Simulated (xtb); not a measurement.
## C$_{3}$H$_{5}$F$_{3}$: single-point calculation

The run: single-point calculation of C$_{3}$H$_{5}$F$_{3}$, SMILES CC(F)C(F)F. Method and program: GFN2-xTB (xtb 6.7.1).

The geometry comes from this level: PBE0-D4/def2-TZVP.

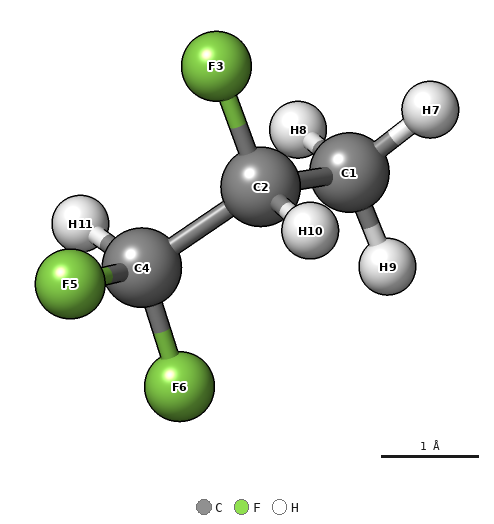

Fig. 1: The structure (ball-and-stick view, seen at a tilt; atoms are numbered from 1 in the order of the input). Bond lengths as drawn: C–C 1.50 to 1.52 Å, C–F 1.35 to 1.38 Å and C–H 1.09 to 1.10 Å.

Input (start.xyz):
```
11
C3H5F3
C      0.17840000    -0.88650000     0.94060000
C      0.54510000     0.17140000    -0.06460000
F      1.40770000    -0.36030000    -1.00580000
C     -0.65370000     0.70050000    -0.82630000
F     -0.27680000     1.70250000    -1.65000000
F     -1.55350000     1.20810000     0.05320000
H      1.08190000    -1.26500000     1.41970000
H     -0.33220000    -1.72090000     0.45450000
H     -0.47680000    -0.47110000     1.70710000
H      1.04960000     1.02230000     0.40610000
H     -1.14440000    -0.07380000    -1.42630000
```

File input.inp:
```
$scc
   guess=goedecker
$end
```

Run on 1 thread of Intel Xeon @ 2.50GHz (Skylake/Cascade Lake), 189 GiB of memory available, shared host.

Launched with:
```bash
xtb start.xyz --gfn 2 --input input.inp > start.out
```

The program's output:
```
* xtb version 6.7.1
   ID    Z sym.   atoms
    1    6 C      1, 2, 4
    2    9 F      3, 5, 6
    3    1 H      7-11

           -------------------------------------------------
          |                Calculation Setup                |
           -------------------------------------------------

          program call               : xtb start.xyz --gfn 2 --input input.inp
          coordinate file            : start.xyz
          omp threads                :                     1

           -------------------------------------------------
          |                 G F N 2 - x T B                 |
           -------------------------------------------------

      * Hamiltonian:
        H0-scaling (s, p, d)           1.850000    2.230000    2.230000
        zeta-weighting                 0.500000
      * Dispersion:
        s8                             2.700000
        a1                             0.520000
        a2                             5.000000
        s9                             5.000000
      * Repulsion:
        kExp                           1.500000    1.000000
        rExp                           1.000000
      * Coulomb:
        alpha                          2.000000
        third order                    shell-resolved
        anisotropic                    true
        a3                             3.000000
        a5                             4.000000
        cn-shift                       1.200000
        cn-exp                         4.000000
        max-rad                        5.000000

          ...................................................
          :                      SETUP                      :
          :.................................................:
          :  # basis functions                  29          :
          :  # atomic orbitals                  29          :
          :  # shells                           17          :
          :  # electrons                        38          :
          :  max. iterations                   250          :
          :  Hamiltonian                  GFN2-xTB          :
          :  restarted?                      false          :
          :  GBSA solvation                  false          :
          :  PC potential                    false          :
          :  electronic temp.          300.0000000     K    :
          :  accuracy                    1.0000000          :
          :  -> integral cutoff          0.2500000E+02      :
          :  -> integral neglect         0.1000000E-07      :
          :  -> SCF convergence          0.1000000E-05 Eh   :
          :  -> wf. convergence          0.1000000E-03 e    :
          :  Broyden damping             0.4000000          :
          :  net charge                          0          :
          :  unpaired electrons                  0          :
          ...................................................

 iter      E             dE          RMSdq      gap      omega  full diag
   1    -23.2620887 -0.232621E+02  0.410E+00   11.87       0.0  T
   2    -23.3091190 -0.470303E-01  0.217E+00   11.54       1.0  T
   3    -23.3104554 -0.133644E-02  0.104E+00   11.68       1.0  T
   4    -23.3108852 -0.429848E-03  0.116E-01   11.67       1.0  T
   5    -23.3108895 -0.425484E-05  0.594E-02   11.68       1.0  T
   6    -23.3108903 -0.833866E-06  0.767E-03   11.68       3.9  T
   7    -23.3108904 -0.329684E-07  0.296E-03   11.68      10.2  T
   8    -23.3108904 -0.132525E-07  0.668E-04   11.68      45.1  T
   9    -23.3108904 -0.861508E-09  0.282E-04   11.68     107.0  T

   *** convergence criteria satisfied after 9 iterations ***

         #    Occupation            Energy/Eh            Energy/eV
      -------------------------------------------------------------
         1        2.0000           -0.8610684             -23.4309
       ...           ...                  ...                  ...
        13        2.0000           -0.5291325             -14.3984
        14        2.0000           -0.5228259             -14.2268
        15        2.0000           -0.5087621             -13.8441
        16        2.0000           -0.5055031             -13.7554
        17        2.0000           -0.4993112             -13.5869
        18        2.0000           -0.4793642             -13.0442
        19        2.0000           -0.4654786             -12.6663 (HOMO)
        20                         -0.0363341              -0.9887 (LUMO)
        21                          0.0299625               0.8153
        22                          0.0589167               1.6032
        23                          0.0844815               2.2989
        24                          0.0933092               2.5391
       ...                                ...                  ...
        29                          0.2342379               6.3739
      -------------------------------------------------------------
                  HL-Gap            0.4291445 Eh           11.6776 eV
             Fermi-level           -0.2509064 Eh           -6.8275 eV

 SCC (total)                   0 d,  0 h,  0 min,  0.012 sec
 SCC setup                      ...        0 min,  0.000 sec (  1.193%)
 Dispersion                     ...        0 min,  0.000 sec (  1.404%)
 classical contributions        ...        0 min,  0.000 sec (  0.278%)
 integral evaluation            ...        0 min,  0.001 sec ( 12.813%)
 iterations                     ...        0 min,  0.005 sec ( 47.207%)
 molecular gradient             ...        0 min,  0.004 sec ( 34.776%)
 printout                       ...        0 min,  0.000 sec (  2.034%)

         :::::::::::::::::::::::::::::::::::::::::::::::::::::
         ::                     SUMMARY                     ::
         :::::::::::::::::::::::::::::::::::::::::::::::::::::
         :: total energy             -23.171615495665 Eh    ::
         :: gradient norm              0.017193970713 Eh/a0 ::
         :: HOMO-LUMO gap             11.677615369674 eV    ::
         ::.................................................::
         :: SCC energy               -23.310887671806 Eh    ::
         :: -> isotropic ES            0.041560986102 Eh    ::
         :: -> anisotropic ES          0.000585170628 Eh    ::
         :: -> anisotropic XC         -0.012637932340 Eh    ::
         :: -> dispersion             -0.004824177627 Eh    ::
         :: repulsion energy           0.139272176140 Eh    ::
         :: add. restraining           0.000000000000 Eh    ::
         :: total charge              -0.000000000000 e     ::
         :::::::::::::::::::::::::::::::::::::::::::::::::::::

           -------------------------------------------------
          |                Property Printout                |
           -------------------------------------------------

    * Orbital Energies and Occupations

         #    Occupation            Energy/Eh            Energy/eV
      -------------------------------------------------------------
         1        2.0000           -0.8610684             -23.4309
       ...           ...                  ...                  ...
         7        2.0000           -0.6096543             -16.5895
         8        2.0000           -0.6002784             -16.3344
         9        2.0000           -0.5914947             -16.0954
        10        2.0000           -0.5682601             -15.4631
        11        2.0000           -0.5479452             -14.9103
        12        2.0000           -0.5314419             -14.4613
        13        2.0000           -0.5291325             -14.3984
        14        2.0000           -0.5228259             -14.2268
        15        2.0000           -0.5087621             -13.8441
        16        2.0000           -0.5055031             -13.7554
        17        2.0000           -0.4993112             -13.5869
        18        2.0000           -0.4793642             -13.0442
        19        2.0000           -0.4654786             -12.6663 (HOMO)
        20                         -0.0363341              -0.9887 (LUMO)
        21                          0.0299625               0.8153
        22                          0.0589167               1.6032
        23                          0.0844815               2.2989
        24                          0.0933092               2.5391
        25                          0.1318247               3.5871
        26                          0.1447926               3.9400
        27                          0.1831141               4.9828
        28                          0.2119063               5.7663
        29                          0.2342379               6.3739
      -------------------------------------------------------------
                  HL-Gap            0.4291445 Eh           11.6776 eV
             Fermi-level           -0.2509064 Eh           -6.8275 eV

     #   Z          covCN         q      C6AA      α(0)
     1   6 C        3.754    -0.126    22.966     6.833
     2   6 C        3.662     0.136    18.633     6.192
     3   9 F        0.787    -0.243    11.690     4.039
     4   6 C        3.472     0.300    17.724     6.311
     5   9 F        0.787    -0.210    11.343     3.978
     6   9 F        0.787    -0.223    11.476     4.002
     7   1 H        0.924     0.076     2.017     2.221
     8   1 H        0.924     0.066     2.133     2.284
     9   1 H        0.924     0.071     2.075     2.253
    10   1 H        0.924     0.078     2.000     2.212
    11   1 H        0.924     0.076     2.024     2.225

 Mol. C6AA /au·bohr⁶  :        926.947063
 Mol. C8AA /au·bohr⁸  :      18984.210415
 Mol. α(0) /au        :         42.549635

Wiberg/Mayer (AO) data.
largest (>0.10) Wiberg bond orders for each atom

 ---------------------------------------------------------------------------
     #   Z sym  total        # sym  WBO       # sym  WBO       # sym  WBO
 ---------------------------------------------------------------------------
     1   6 C    3.985 --     2 C    1.010     8 H    0.982     9 H    0.980
                             7 H    0.980
     2   6 C    3.906 --     1 C    1.010     4 C    0.965    10 H    0.955
                             3 F    0.932
     3   9 F    1.006 --     2 C    0.932
     4   6 C    3.854 --     2 C    0.965     5 F    0.960     6 F    0.949
                            11 H    0.947
     5   9 F    1.055 --     4 C    0.960
     6   9 F    1.041 --     4 C    0.949
     7   1 H    0.994 --     1 C    0.980
     8   1 H    0.996 --     1 C    0.982
     9   1 H    0.995 --     1 C    0.980
    10   1 H    0.994 --     2 C    0.955
    11   1 H    0.994 --     4 C    0.947
 ---------------------------------------------------------------------------

Topologies differ in total number of bonds
Writing topology from bond orders to xtbtopo.mol

molecular dipole:
                 x           y           z       tot (Debye)
 q only:       -0.113      -0.689       0.734
   full:       -0.171      -0.726       0.747       2.683
molecular quadrupole (traceless):
                xx          xy          yy          xz          yz          zz
 q only:       -0.828       3.082      -0.433       3.263       1.141       1.261
  q+dip:       -0.677       4.522      -0.154       5.927       2.354       0.830
   full:       -0.716       4.162      -0.343       5.140       2.018       1.059

           -------------------------------------------------
          | TOTAL ENERGY              -23.171615495665 Eh   |
          | GRADIENT NORM               0.017193970713 Eh/α |
          | HOMO-LUMO GAP              11.677615369674 eV   |
           -------------------------------------------------

------------------------------------------------------------------------
------------------------------------------------------------------------
 total:
 *  cpu-time:     0 d,  0 h,  0 min,  0.029 sec
 * ratio c/w:     0.905 speedup
 SCF:
 *  cpu-time:     0 d,  0 h,  0 min,  0.011 sec
 * ratio c/w:     0.964 speedup
```

Standard error:
```
normal termination of xtb
```

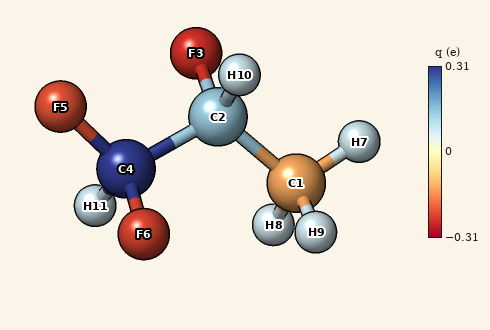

Fig. 2: Mulliken charges, as the colour of each atom (ball-and-stick view, seen at a tilt; atoms are numbered from 1 in the order of the input). By element: C −0.13 to +0.30, F −0.24 to −0.21 and H +0.07 to +0.08 e.

Summary:

```json
{"quantity": "outcome", "value": "converged"}
{"quantity": "electrons treated", "value": "38"}
{"quantity": "total energy", "value": "−23.171615 hartree"}
{"quantity": "dispersion energy", "value": "−0.004824 hartree"}
{"quantity": "basis functions", "value": "29"}
{"quantity": "HOMO", "value": "−12.67 eV"}
{"quantity": "LUMO", "value": "−0.99 eV"}
{"quantity": "dipole moment", "value": "2.68 D"}
{"quantity": "peak memory", "value": "0.071 GiB"}
```
